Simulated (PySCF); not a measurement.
```yaml
atoms:
  - { symbol: N, position_ang: [-2.3185, 1.6409, -1.1566] }
  - { symbol: C, position_ang: [-1.8205, 0.8151, -0.5423] }
  - { symbol: C, position_ang: [-1.1589, -0.2092, 0.2144] }
  - { symbol: N, position_ang: [-1.8718, -1.0220, 0.8749] }
  - { symbol: C, position_ang: [0.2888, -0.1741, 0.1180] }
  - { symbol: C, position_ang: [1.0972, 0.6852, -0.5850] }
  - { symbol: N, position_ang: [2.4121, 0.4102, -0.4340] }
  - { symbol: C, position_ang: [2.6570, -0.5703, 0.3133] }
  - { symbol: S, position_ang: [1.2960, -1.3485, 0.9811] }
  - { symbol: H, position_ang: [-1.3550, -1.7298, 1.3936] }
  - { symbol: H, position_ang: [0.7791, 1.5051, -1.2033] }
```

Geometry: GFN2-xTB.

All numbers below come from UKS B3LYP, pcH-1 on C H N S, non-relativistic, mean-field spin-orbit, GIAO (PySCF).

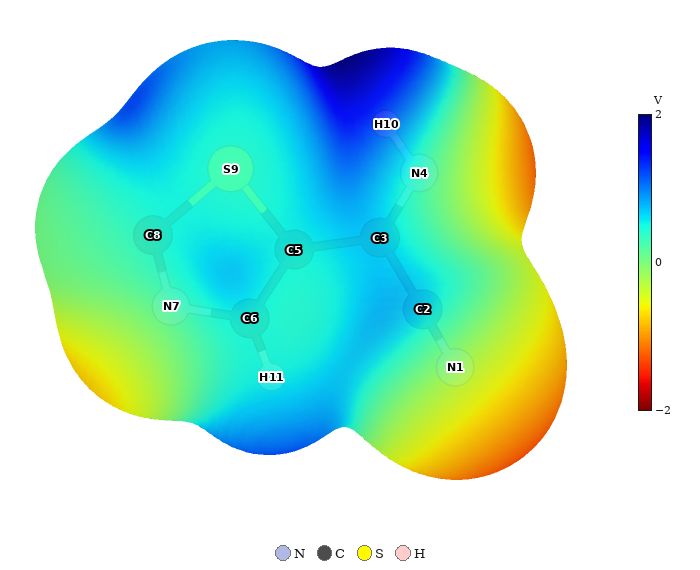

C$_{5}$H$_{2}$N$_{3}$S (SMILES [H]/N=C(/C#N)c1cn[c]s1) (doublet). The electrostatic potential painted on the density surface at 0.001 e/bohr³, seen at a tilt; the colour scale runs from red (negative) to blue (positive).

> Which sites attract a positive test charge, and which a negative one?

A positive charge is drawn to the negative regions and a negative charge to the positive ones. The most negative region (about −1.3 V) lies over N1, the most positive (about +1.9 V) over H10. N1 is a likely acceptor of a hydrogen bond.

The PySCF run behind this (11 atoms in its input) took 70 s of wall time on one thread of Arm Neoverse V2, with a peak memory of 0.94 GiB. The host was shared with other jobs.
